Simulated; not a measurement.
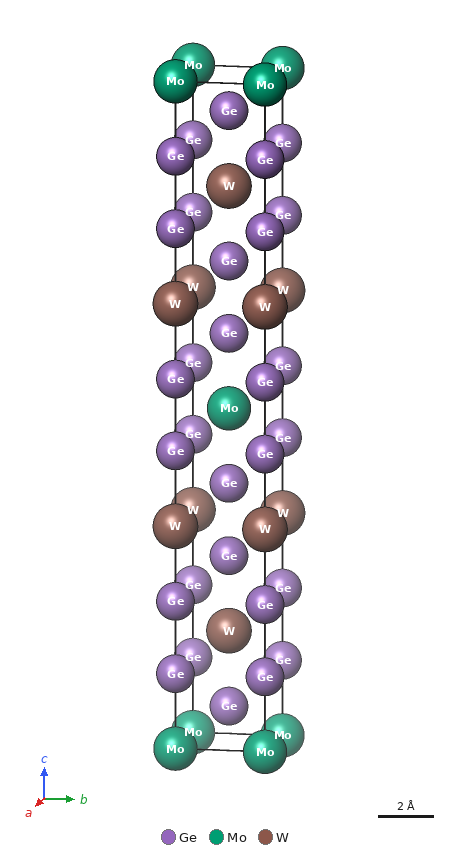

Spheres-only drawing of the structure, looking slightly off an axis. The outline marks the conventional unit cell. Cell: a = 3.34 Å, b = 3.34 Å, c = 24.86 Å, α = 90.00°, β = 90.00°, γ = 90.00°.

Origin of the cell: a structure type filled with these elements by a generator (whether the compound takes this form wasn't checked). Earlier steps of the study may have refined or changed the cell and positions. It went into a calculation with the program.

### Summary of the structure:

The formula is Ge6MoW2. Its lattice is body-centred tetragonal, its space group I4/mmm (No. 139). In the cell are 12 Ge, 2 Mo, 4 W, which makes 2 formula units.

Setup: DFT PBE, scalar-relativistic, plane waves, PAW; plane waves to 420 eV, k-points about 0.17 Å⁻¹ apart, Gaussian smearing of 0.1 eV, no spin polarisation.

### What does the calculation say: metal or gapped?

A metal: bands cross the Fermi level.

### What does a Bader analysis give?

Ge -0.16 e; Mo +0.31 e; W +0.32 e.

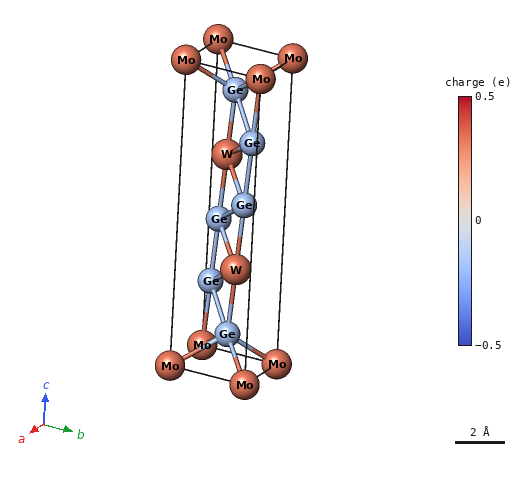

The atoms coloured by those charges. The run's cell of 9 atoms is drawn in a reduced setting, so axes and origin can differ from the first picture.

### Is the structure relaxed at this level of theory?

Yes. All forces vanish to within 0.01 eV/Å. The pressure is 0.0 GPa, close to zero.

Timing: the PBE single point behind this (9 atoms in its input) took 2.9 min (wall time) on 4 threads of Intel Xeon at 2.7 GHz, with a peak memory of 4.4 GiB. Launch command: `dft run input.yaml --threads 4 --pin off --max-ram 8192MiB --backend cpu --events-out ev --progress --plain --runs-dir out`. The host was shared with other jobs. The program was a development build.
